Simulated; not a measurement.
# The band structure of 1T-CaCl₂ bilayer

1T-CaCl₂ bilayer, with a = 4.073 Å in the plane. The bands below were taken from a PBE calculation by the program (a plane-wave cutoff of 420 eV and 12 × 12 × 1 k-points). Zero is the top of the valence band.

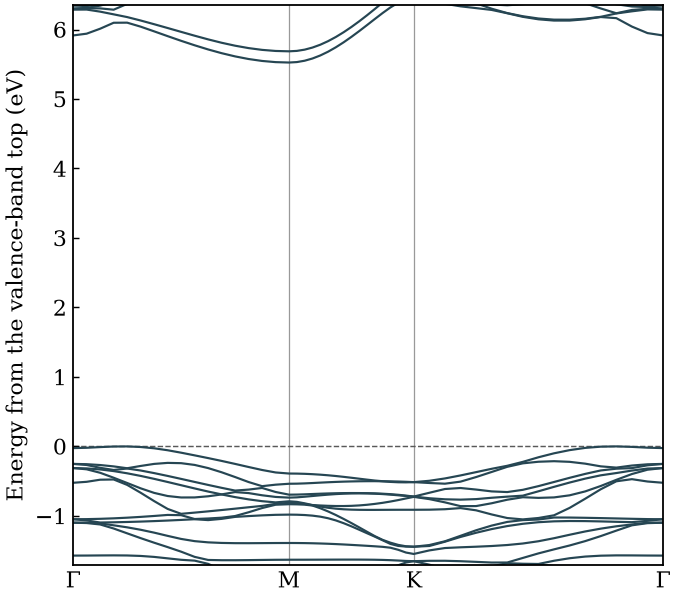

**Where on the path does the valence band peak?** Between Γ and K (about 19 % of the way from Γ).

**Where is the bottom of the conduction band?** At M.

**Is the gap on this path direct, and how large is it?** Indirect, 5.53 eV; the smallest vertical gap is 5.87 eV.

PBE as a rule gives too small a gap, so the measured one is probably larger.

The run (SCF, bands and DOS, PBE-D3(BJ), CaCl2, 6 atoms, k-mesh 12×12×1, cutoff 420 eV) took 46 s on 2 threads of Intel Xeon at 2.50GHz (Skylake/Cascade Lake), shared host.
